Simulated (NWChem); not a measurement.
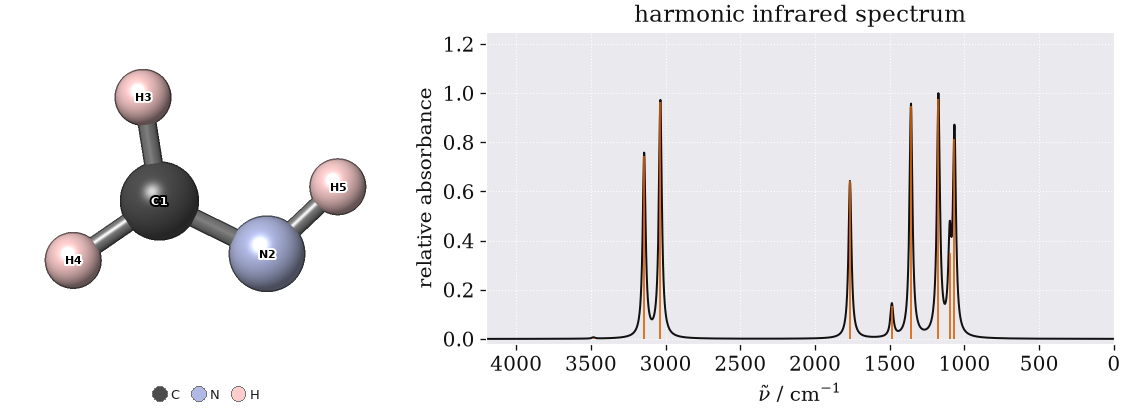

Infrared spectrum of CH₃N, SMILES C=N. Unscaled harmonic wavenumbers and double-harmonic intensities, PBE0/def2-SVP in NWChem 7.3.0, at a geometry relaxed at this level, isolated molecule. Lorentzian lines of 24 cm⁻¹ full width. Close modes add up in the curve.

Q: Which lines are the most intense?

A: 1174.5 cm⁻¹ (43.7 km/mol), 3035.3 cm⁻¹ (43.1 km/mol) and 1358.2 cm⁻¹ (42.5 km/mol).

Q: Which is the highest mode?

A: 3482.7 cm⁻¹ (0.2 km/mol), a very weak line.

Caveats: double-zeta basis.

Cost: the NWChem run behind this (5 atoms in its input) took 65 s of wall time on one thread of Intel Xeon 6975P-C (Granite Rapids). Launch command: `nwchem ch3n.nw > ch3n.out`. The host was shared with other jobs.
